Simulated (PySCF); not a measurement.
**C₄H₁₀N₂Si: density, localisation and related maps**

Input file:

```
{"job": {"kind": "nmr", "xc": "PBE0", "basis": "pcSseg-1", "solvent": "dichloromethane", "every": 1, "pop": false}, "charge": 0, "multiplicity": 1}
C      2.921994    -0.091462     1.374820
C      2.181061    -0.358106     0.473163
C      1.218471    -0.616627    -0.586283
N     -0.078826    -0.028281    -0.332675
C     -0.046835     1.412206    -0.394214
Si    -1.236009    -0.881659     0.622550
N     -2.823072    -0.358755     0.147723
H      3.594564     0.111942     2.154392
H      1.616646    -0.215026    -1.529622
H      1.093709    -1.697054    -0.692375
H      0.270145     1.735650    -1.391990
H     -1.038414     1.814546    -0.198695
H      0.649484     1.837357     0.339044
H     -1.073242    -0.731666     2.078010
H     -1.093103    -2.281443     0.221487
H     -3.380974     0.000183     0.908053
H     -2.818557     0.354591    -0.568105
```

Command:

```sh
OMP_NUM_THREADS=1 python ens_run.py task.json out
```

Geometry: GFN2-xTB, coordinate held.

These are results of PySCF 2.14.0, PBE0/pcSseg-1, SCF density, in a dichloromethane solvent model, non-relativistic, not measurements.

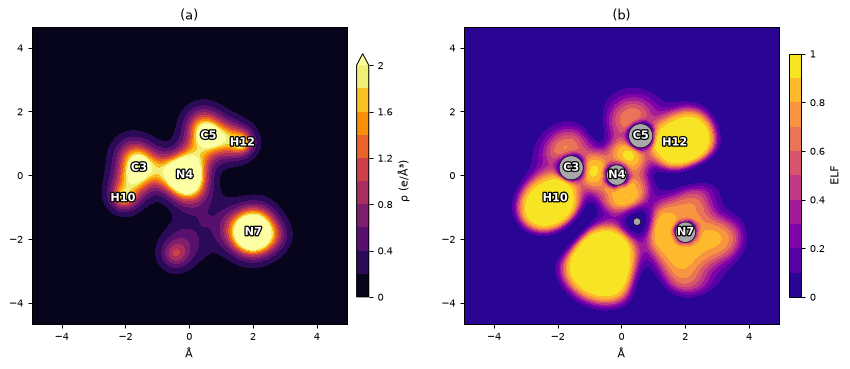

Figure 1. (a) total electron density; (b) ELF on the plane of atoms N4, C5 and H12. Grey discs cover the atomic cores in the ELF map.

### What does the map show?

Atoms in the plane: C, N and H.
C–N (1.44 Å): ρ at the midpoint is about 1.9 e/Å³; the ELF peaks at about 0.90 between the atoms, as expected for localised, covalent bonding.

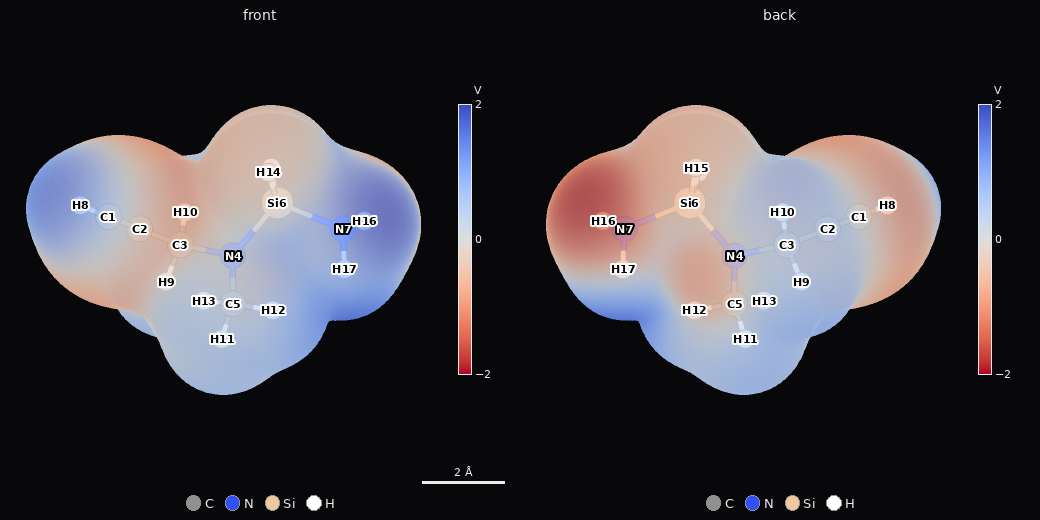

Figure 2. The molecular electrostatic potential painted on the density surface at 0.001 e/bohr³, seen from the front and from behind; the colour scale runs from red (negative) to blue (positive).

### Where is the surface potential most negative and most positive?

The most negative region (about −1.6 V, or −37 kcal/mol for a unit charge) lies over N7, the most positive (about +1.4 V, or +32 kcal/mol for a unit charge) over H16 and H17. N7 is a likely acceptor of a hydrogen bond.

The PBE0/pcSseg-1 NMR shielding run behind this (17 atoms in its input) needed 29 s of wall time on one thread of Arm Neoverse V1, with a peak memory of 0.88 GiB. The host was shared, so the time is rough.
